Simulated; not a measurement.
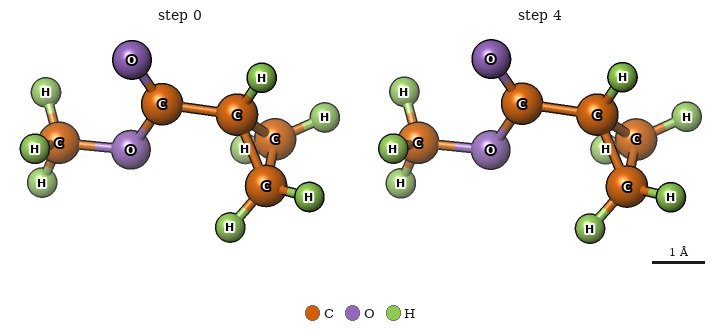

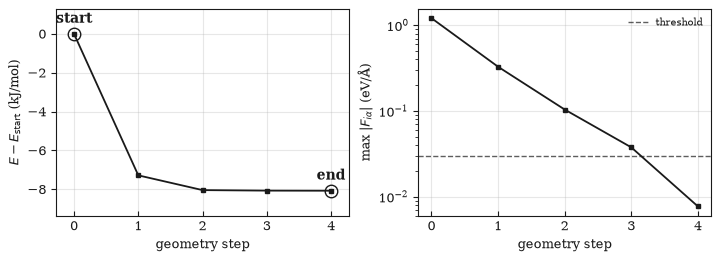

First and last geometry of a relaxation of C5H8O2 (coarse preliminary run), with the history of the run. Style: ball-and-stick. Shown from a free direction.

The start comes from a force field.

These are results of RKS PBE-D4/def2-SVP, not measurements. Settings: force threshold 0.03 eV/Å; at most 200 steps.

> Did the run converge, and what did it change?

It converged. Over 4 geometry steps the energy falls by 8.07 kJ/mol. The largest force component goes from 1.2 to 0.0077 eV/Å. An H atom moves most after the best rigid fit: 0.039 Å. Largest moves by element: H 0.039 Å, O 0.024 Å, C 0.021 Å. Among the contacts that change: C–O 1.344 → 1.365 Å, C–H 1.087 → 1.105 Å, C–C 1.509 → 1.523 Å, C–O 1.205 → 1.217 Å.

| step | E − E(0), kJ/mol | largest force component, eV/Å |
| --- | --- | --- |
| 0 | 0.00 | 1.2109 |
| 1 | -7.28 | 0.3282 |
| 2 | -8.04 | 0.1040 |
| 3 | -8.07 | 0.0376 |
| 4 | -8.07 | 0.0077 |

Run time: the run behind this (15 atoms in its input) took 17 s (wall time) on 2 threads of AMD EPYC 7R13. Launch command: `dft run in.yaml --threads 2 --pin off --events-out ev --progress --plain --max-ram 22528MiB --backend cpu`. The host was shared, so the time is rough. The program was a development build.
